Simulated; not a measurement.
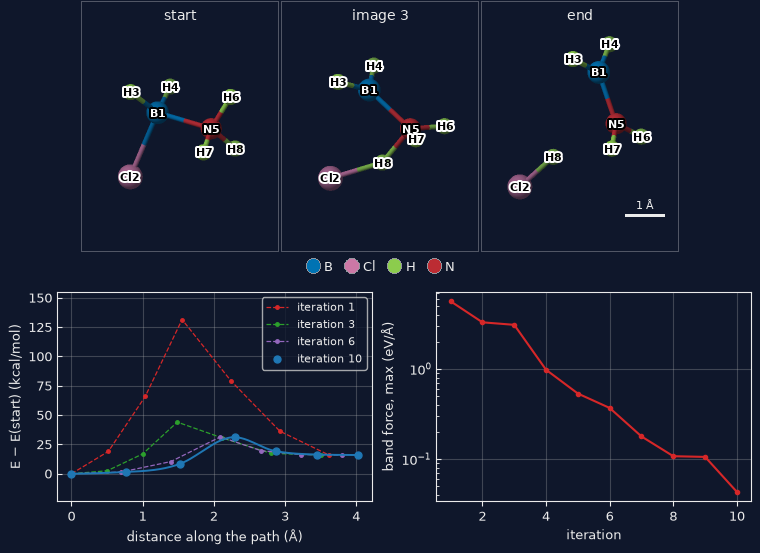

NEB run on BNH5Cl. Images are numbered from 0 (start) to 6 (end). The plot follows the band through its iterations. A ball-and-stick model, seen at a tilt.

Level of theory: RKS B3LYP-D4/def2-mTZVP. Set-up: 5 movable images; climbing image; force threshold 0.05 eV/Å; iteration limit 60; starting path through a guess of the saddle point.

> Did the band converge, and can the barrier be trusted?

The result is final at these settings. The band converged in 10 iterations. The largest component of the band force went from 5.6 to 0.043 eV/Å. The climbing image converged on the top of the path. Its vibrational analysis gives one imaginary mode (1063i cm⁻¹), as a transition state must have. The first iteration put the highest image at 131.5 kcal/mol. Forward barrier 31.1 kcal/mol, backward barrier 15.2 kcal/mol, with image 3 at the top; the reaction energy is +16.0 kcal/mol.

Wall time of the runs: B3LYP-D4/def2-mTZVP vibrational analysis, 77 s; B3LYP-D4/def2-mTZVP path search (8 atoms), 2.1 min. They ran on one thread of Arm Neoverse V1. The times give a sense of scale, and aren't a controlled comparison. The hosts were shared, so the times are rough. The program was a development build.
